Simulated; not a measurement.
## Single-point calculation of GaN

GaN (slab, 4 atoms in the cell), computed with DFT, PBE, dispersion d3bj, plane waves, PAW, no spin polarisation.

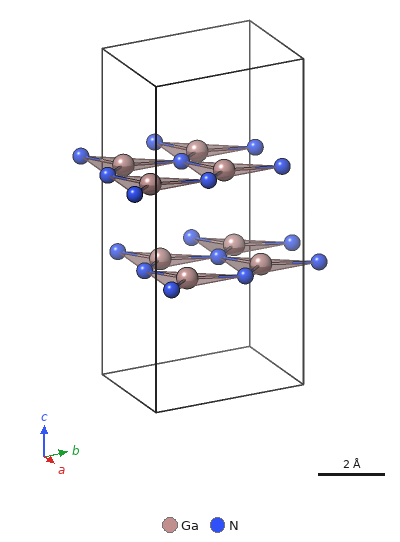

Fig. 1: The input geometry (polyhedral view of the 2 × 2 repeat of the cell, with the vacuum cut short, seen slightly off an axis; polyhedra are completed across the faces of the cell).

The input:
```yaml
crystal:
  lattice:
    - [3.2066588561, 0.0, 0.0]
    - [-1.603329428, 2.7770480307, 0.0]
    - [0.0, 0.0, 17.5]
  atoms:
    - { symbol: Ga, position: [0.3333333333, 0.6666666667, 0.2571428571] }
    - { symbol: "N", position: [0.6666666667, 0.3333333334, 0.25571001] }
    - { symbol: Ga, position: [0.3333333333, 1.1666666666, 0.437840959] }
    - { symbol: "N", position: [0.6666666667, 0.8333333334, 0.43927136] }
basis:
  ecutwfc: 420
kpoints:
  mp_grid: { grid: [9, 9, 1] }
hamiltonian:
  xc: pbe
  dispersion: d3bj
scf:
  occupations: { method: gaussian, width: 0.05 }
  convergence: { dr2_threshold: 0.0001 }
output:
  forces: true
  eigenvalues: true
efield:
  axis: 3
  dipole_correction: true
  ramp_width: 0.04
```

Command:
```bash
dft run input.yaml --threads 1 --pin off --max-ram 3072MiB --backend cpu --events-out ev --progress --plain --runs-dir out
```

Log:
```
Warning: scf.convergence.dr2_threshold = 1e-4 eV is looser than this run's default, which is 1e-7 eV or tighter. The error in the forces grows as the threshold's square root, so leave the key out unless less accurate forces are enough
Engine: dft, x86_64-unknown-linux-gnu
Pseudopotentials: kind: paw
Pseudopotential: Ga, paw, valence charge 13, recommended cutoff 420 eV (normal), Ga.paw
Pseudopotential: N, paw, valence charge 5, recommended cutoff 420 eV (normal), N.paw
Functional definition: PBE
  parameter kappa = 0.804
  parameter beta = 0.06672455060314922
  exchange = pbe_x(kappa = kappa, mu = beta*pi^2/3)
  correlation = pbe_c(beta = beta)
Crystal: 4 atoms, lattice volume = 155.838 Å³
Basis set: ecut = 420 eV, 3119 PW (Γ), exchange–correlation on 48×48×240 points (8 copies of the dense FFT grid, shifted against one another)
Bands: 22, of which v1, the nominal top of the filled ones, is band 18 counted from 1 (17 counted from 0)
Symmetry: 2 space group operations
k-points: 25 of 81 (time reversal used)
Non-local potential: Ga, projectors of the file, l = 0: 2, l = 1: 2, l = 2: 3, l = 3: 1
Non-local potential: N, projectors of the file, l = 0: 2, l = 1: 2, l = 2: 1
PAW form: soft (Blöchl's): semilocal exchange-correlation on the pseudo side does not see the compensation charge
PAW one-centre angular grid: Ga, 590 points (default); XC on 64 Gauss nodes
PAW one-centre angular grid: N, 110 points (default); XC on 64 Gauss nodes
Initial density: superposition of atomic densities (neutral atoms: chi_scale 0, normalization atom), corrected by the library's trained network
Initial wavefunctions: pseudopotential atomic-orbital guess
Functional: x = pbe(κ = 0.804, μ = 0.2195149727645171), c = pbe(β = 0.06672455060314922)
SCF iter   1: F=—  HF=-8334.983575 eV  |F-HF|=—  |Δ(HF+E_count)|=         —  Δρ=2.59e-3  dr2=3.26e-2  ethr=1.77e-3  p=-0.000 e·Å  D=-8.86e-6 V/Å  ΔV_dip=0.00 eV  dr2_dipole=6.84e-10  V_vac-E_F(+/−)=3.90/3.90 eV  ⟨swp⟩=6.3  Hψ=2724  notcnv=0
efield: sawtooth ramp at fractional position 0.8275 (placed from the atoms, in the widest stretch of the axis that holds none; the zero of the levels goes with the place), width 0.0400; the density the first Hamiltonian is built on has a dipole p = -0.000 e·Å; the dipole correction subtracts the counter field D = -8.86e-6 V/Å, which shifts the + side's vacuum level by +0.00 eV against the − side's; the planar-averaged density in the ramp window peaks in size at 9.5e-5 e/Å³
preconditioner: auto → none  [insulator: Δε(μ)=1.713 eV  Ē_g=15.030 eV  σ=0.050 eV  W_gap=1.00  n_scr=10 (ndim 8)  ℏωp=17.8 eV  f_vac=0.613  D(μ)=0.00/eV (n_scr^D=0)  ε∞_Penn≈2.4]
SCF iter   2: F=—  HF=-8334.979353 eV  |F-HF|=—  |Δ(HF+E_count)|=   4.22e-3  Δρ=1.96e-3  dr2=1.41e-2  ethr=9.05e-5  p=0.000 e·Å  D=1.11e-5 V/Å  ΔV_dip=-0.00 eV  dr2_dipole=3.24e-9  V_vac-E_F(+/−)=4.39/4.39 eV  ⟨swp⟩=3.0  Hψ=1348  notcnv=0
SCF iter   3: F=—  HF=-8334.975930 eV  |F-HF|=—  |Δ(HF+E_count)|=   3.42e-3  Δρ=5.65e-4  dr2=4.34e-4  ethr=3.92e-5  p=-0.000 e·Å  D=-1.26e-5 V/Å  ΔV_dip=0.00 eV  dr2_dipole=1.77e-9  V_vac-E_F(+/−)=4.27/4.27 eV  ⟨swp⟩=2.0  Hψ=798  notcnv=0
SCF iter   4: F=—  HF=-8334.976124 eV  |F-HF|=—  |Δ(HF+E_count)|=   1.94e-4  Δρ=1.47e-4  dr2=4.20e-5  ethr=1.21e-6  p=0.000 e·Å  D=7.41e-5 V/Å  ΔV_dip=-0.00 eV  dr2_dipole=2.98e-8  V_vac-E_F(+/−)=4.36/4.36 eV  ⟨swp⟩=2.9  Hψ=1033  notcnv=0
iter 5 did not close the SCF: its close was put off for the readings that it lacked (scf_convergence_deferred on its scf_iter line)
SCF iter   5: F=-8334.976122 eV  HF=-8334.976118 eV  |F-HF|=4.12e-6  |Δ(HF+E_count)|=   5.62e-6  Δρ=5.30e-5  dr2=3.45e-6  ethr=1.17e-7  p=-0.000 e·Å  D=-1.91e-5 V/Å  ΔV_dip=0.00 eV  dr2_dipole=1.05e-8  V_vac-E_F(+/−)=4.36/4.36 eV  ⟨swp⟩=2.1  Hψ=928  notcnv=0
SCF iter   6: F=-8334.976123 eV  HF=-8334.976122 eV  |F-HF|=7.41e-7  |Δ(HF+E_count)|=   4.48e-6  Δρ=1.46e-5  dr2=3.48e-7  ethr=9.59e-9  p=0.000 e·Å  D=7.24e-5 V/Å  ΔV_dip=-0.00 eV  dr2_dipole=3.14e-8  V_vac-E_F(+/−)=4.36/4.37 eV  ⟨swp⟩=4.1  Hψ=2275  notcnv=0
SCF 1 converged in 6 iterations: F = -8334.976123 eV  dr2 = 3.48e-7
  greatest PAW one-centre occupation: 0.996 electrons in one spin orbital (limit 2), on the Ga atom at site 2 (counted from 0), in its partial waves of l = 2
SCF converged after 6 iterations
Free energy (F): -8334.976123 eV
Harris-Foulkes:  -8334.976122 eV  (|F-HF|=7.41e-7)
Internal energy: -8334.976123 eV  (E = F + TS)
E sigma→0 (E₀):  -8334.976123 eV
Fermi energy:    -0.047568 eV
Dipole field:    D = -0.000198 V/Å  (p = -0.000170 e·Å, saw-weighted, corrected)
Work function:   Φ+ = 4.3673 eV   Φ− = 4.3638 eV
Levels:          The Fermi level and band energies are counted from a zero that moves with the ramp; work functions are not
--- Per-component energies (eV) ---
  E_band       = -386.962768
  E_kinetic    = 489.998538
  E_local      = -22011.262276  (includes V_loc(G=0)·N_el)
  E_nonlocal   = 946.025653
  E_hartree    = 10661.078796
  E_xc         = -255.862282
  E_vxc        = -265.550093  (∫ρ·V_xc dr)
  E_paw        = -4236.959747  (= ΣΔE_a)
  E_vpaw       = -868.303886  (= ΣTr[D̂ρ^β])
  E_aug_tail   = -0.000069  (compensation charges beyond the density's cutoff)
  E_efield     = 0.000000  (sawtooth field / dipole correction)
  E_vefield    = 0.000000  (∫n·V_field dr)
  E_ewald      = 6072.561887
  E_disp       = -0.556623  (pairwise vdW)
  E_smearing   = -0.000000  (= −TS)
  E_closure    = -0.000000  (closes the sum)
  Σ components = -8334.976123   (vs F -8334.976123, Δ=0.00e0)
--- Forces (eV/Å), atoms counted from 1 ---
  atom   1  Ga     0.07369510     0.04254788    -0.00074910
  atom   2  N     -0.07370671    -0.04255459     0.00038180
  atom   3  Ga     0.07371468     0.04255919     0.00014510
  atom   4  N     -0.07366982    -0.04253329     0.00037731
  max |Σ_I F_I| component: 1.55e-4 eV/Å
--- Band table (eV; the first three rows and the last of 25) ---
  k-point 0: bands = ["-16.4224", "-16.3173", "-14.4690", "-14.4689", "-14.4668", "-14.4637", "-14.2208", "-14.2121", "-14.2063", "-14.2016", "-13.6580", "-13.4093", "-4.5358", "-2.8077", "-1.4114", "-1.3880", "-1.3541", "-1.3080", "0.8383", "2.1145", "3.9122", "4.1721"]
  k-point 1: bands = ["-16.3259", "-16.2306", "-14.4721", "-14.4695", "-14.4333", "-14.4326", "-14.2331", "-14.2223", "-14.2105", "-14.2099", "-13.5904", "-13.3443", "-4.3395", "-2.7540", "-2.3417", "-2.2267", "-1.6140", "-1.6122", "1.6091", "2.7368", "4.1276", "4.4955"]
  k-point 2: bands = ["-16.0947", "-16.0262", "-14.4634", "-14.4616", "-14.3442", "-14.3434", "-14.2671", "-14.2608", "-14.2172", "-14.2164", "-13.3694", "-13.1338", "-4.2759", "-4.1781", "-3.5453", "-2.1986", "-2.1846", "-2.1103", "2.6761", "3.5346", "4.5322", "5.2508"]
  k-point 24: bands = ["-15.7372", "-15.7014", "-14.3997", "-14.3811", "-14.3424", "-14.3113", "-14.2472", "-14.2285", "-14.1575", "-14.1563", "-12.3407", "-12.2174", "-7.3484", "-6.8527", "-3.7956", "-3.6312", "-1.8494", "-0.9392", "2.7167", "4.7656", "4.7954", "5.3692"]
```

Results in brief:

| quantity | value |
| --- | --- |
| outcome | converged |
| electrons treated | 36 |
| free energy | −8334.9761 eV |
| Fermi energy | −0.048 eV |
| gap on the k-point mesh | 1.77 eV |
| largest force (length of the vector) | 0.085 eV/Å |
| hardware | 1 thread of AMD EPYC (Zen 5), 32 GiB of memory available, shared host |
| wall time | 2.7 s |
| peak memory | 0.4 GiB |

Remarks:

Settings chosen away from the usual ones: scf.convergence.dr2_threshold set to 0.0001. These settings are looser than, or depart from, a standard set-up, so the numbers are not reference values for this system. Notes on the run: the SCF threshold is loose for the printed forces.
